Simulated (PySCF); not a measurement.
# SnO (tin(ii) oxide) at PBE/def2-TZVPPD (core potential)

Aim: the vertical electron affinity of SnO (tin(ii) oxide) at PBE/def2-TZVPPD (core potential), from 2 runs. The job is set up through a Python script.

The results are computed with PySCF 2.14.0.

1 further run of the same task is left out (set aside as unsound or not needed). Runs told in other sessions of the task aren't counted.

## 1. The molecule

SnO: 2 atoms, total charge 0, spin state singlet. SMILES: `[O]=[Sn]`. The shape comes from GFN2-xTB, which is rough for such elements, and wasn't checked as a minimum.

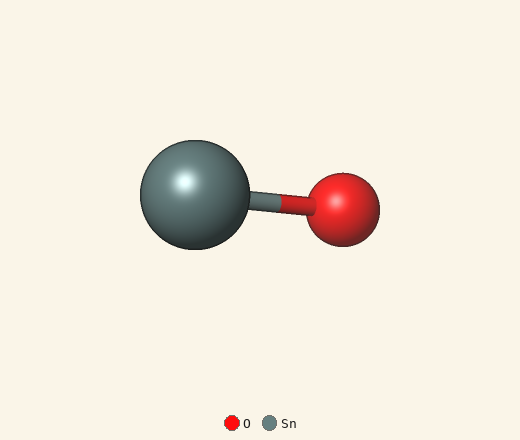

Viewed from a chosen angle; oxygen red, tin teal.

## 2. The energy at PBE/def2-TZVPPD (core potential)

Input file job.py:

```python
from pyscf import gto, dft

mol = gto.M(
    atom='O 0.000000 0.000000 0.000000; Sn 0.000000 0.000000 1.803580',
    basis='def2-tzvppd',
    ecp={'Sn': 'def2-svp'},
    verbose=3,
    max_memory=1860,
)

mf = dft.RKS(mol)
mf.xc = 'pbe'
mf.grids.level = 5
mf.conv_tol = 1e-10
mf.kernel()
if not mf.converged:
    mf = mf.newton().run(mf.mo_coeff, mf.mo_occ)

energy = mf.e_tot
print('E(%s) = %.9f' % ('PBE', energy))
```

On the command line:

```console
$ OMP_NUM_THREADS=1 python job.py
```

Standard output:

```text
converged SCF energy = -289.486253229843
E(PBE) = -289.486253230
```

Run time: 3.3 s. Hardware: 1 thread of AMD EPYC 9R45 (Zen 5), shared host; peak memory 0.45 GiB.

## 3. The doublet anion at the same level

Input file run.py:

```python
from pyscf import gto, dft

molecule = gto.Mole()
molecule.atom = 'O 0.000000 0.000000 0.000000; Sn 0.000000 0.000000 1.803580'
molecule.verbose = 3
molecule.charge = -1
molecule.ecp = {'Sn': 'def2-svp'}
molecule.max_memory = 1860
molecule.spin = 1
molecule.basis = 'def2-tzvppd'
molecule.build()

myscf = dft.UKS(molecule, xc='pbe')
myscf.conv_tol = 1e-10
myscf.grids.level = 5
myscf.kernel()
if not myscf.converged:
    myscf = myscf.newton().run(myscf.mo_coeff, myscf.mo_occ)

energy = myscf.e_tot
print('E = %.10f Eh' % energy)
```

On the command line:

```console
$ OMP_NUM_THREADS=1 python run.py
```

Standard output:

```text
converged SCF energy = -289.499764250895  <S^2> = 0.75255143  2S+1 = 2.0025498
E = -289.4997642509 Eh
```

It took 5.1 s on 1 thread of AMD EPYC 9R45 (Zen 5), shared host; peak memory 0.46 GiB.

## 4. What came out

At PBE/def2-TZVPPD (core potential):

```
                                         quantity          value
                        singlet SnO: total energy  -289.48625 Eh
                       singlet SnO: dipole moment         3.88 D
                         singlet SnO: HOMO energy       -6.48 eV
                         singlet SnO: LUMO energy       -2.99 eV
                       singlet SnO: HOMO–LUMO gap        3.50 eV
                      doublet anion: total energy  -289.49976 Eh
doublet anion: HOMO energy (highest over α and β)        2.13 eV
 doublet anion: LUMO energy (lowest over α and β)        2.28 eV
                              doublet anion: ⟨S²⟩          0.753
vertical electron affinity (to the doublet anion)       0.368 eV
```

**Reading.** At fixed nuclei the extra electron is bound by 0.37 eV (8.5 kcal/mol). The HOMO (doublet anion) lies at positive energy, 2.13 eV, from the functional's self-interaction, a short basis or an electron that isn't bound; only total energies against the neutral tell.
